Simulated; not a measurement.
# Be2Ge (model cell, started as cuprite), mode at Γ of 76.0i cm⁻¹, pattern of space group no. 118: energy from the parent against largest atomic shift, fitted and tested on a withheld row

System: Be2Ge (model cell, started as cuprite), mode at Γ of 76.0i cm⁻¹, pattern of space group no. 118, 2 Ge and 4 Be in the cell. Cell as run: a = 4.900, b = 4.900, c = 4.900 Å, angles 90.0, 90.0, 90.0°, 6 atoms. From the study “Be2Ge (model cell, started as cuprite): a soft mode frozen in”.

Method: DFT LDA, scalar-relativistic, plane waves, PAW. Settings shared by all rows: cutoff 420 eV, 6×6×6 k-mesh. Each path keeps the symmetry of its pattern, so a lower phase may lie along a pattern not tried. The starting cell was built on a prototype and not taken from a measurement, so the phase need not exist.

Computed values, one withheld:

```tsv
largest atomic shift (Å)	energy from the parent (meV/atom)
0	0.00
0.04	-0.10
0.08	-0.40
0.14	-1.16
0.22	-2.56
0.32	-4.03
0.45	-2.86
0.6	?
```

Q: Choose a law, fit it, and give the withheld energy from the parent (largest atomic shift = 0.6 Å).

**Law.** Measured from the parent, where it is zero, the energy is expanded in even powers of the amplitude, as for a mode whose two signs are alike. In symbols, E = c2 u² + c4 u⁴ + c6 u⁶, with energy from the parent in meV/atom.

**Fit.** Least squares on 6 rows gives c2 = -64.4788, c4 = 241.49 and c6 = 35.4723.

```tsv
largest atomic shift (Å)	computed	fit	computed − fit
0.04	-0.10	-0.103	0.003
0.08	-0.40	-0.403	0.003
0.14	-1.16	-1.171	0.011
0.22	-2.56	-2.551	-0.009
0.32	-4.03	-4.032	0.002
0.45	-2.86	-2.860	0.000
```

The quadratic term is negative, so the parent is unstable along this mode; the fit's minimum lies at u = 0.36 Å, 4.22 meV/atom down.

**Prediction.** At largest atomic shift = 0.6 Å the law predicts 9.740 meV/atom. The computed value is 18.38 meV/atom, 8.640 above the prediction (88.7 % of it). The row lies beyond the fitted rows, so this is an extrapolation. The miss is 1400 times the rms residual of the fit, 0.006.

So the prediction fails: the law follows the fitted rows but not this one.

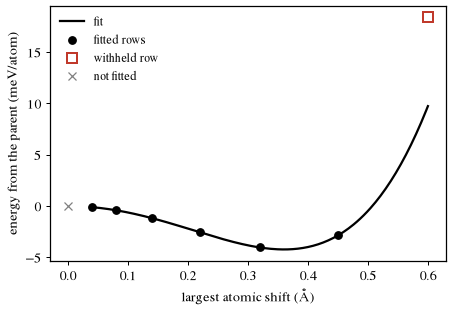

The rows, the fitted law and the withheld row.

Measured cost of this study's runs, whether or not they are used above (LDA, Be2Ge, 6 atoms, cutoff 420 eV), all on 8 threads of Arm Neoverse V2, shared host:

| run | k-mesh | q-mesh | runs | wall time |
| --- | --- | --- | --- | --- |
| SCF | 4×4×4 | – | 1 | 0.92 s |
| cell relaxation | 6×6×6 | – | 2 | 2 to 2.5 s each |
| DFPT phonons and Raman tensors | 6×6×6 | 2×2×2 | 1 | 96 s |
| SCF | 6×6×6 | – | 8 | 1.1 to 1.5 s each |

[Logs are printed without paths, hosts, clocks, repeated set-up lines and the standing remarks that a program may print on its own settings, such as how far it seeks lower states.]

[Hosts, paths, dates, database ids (printed as entryN), source tags and the programs' standing remarks are cut or masked in the printed files.]
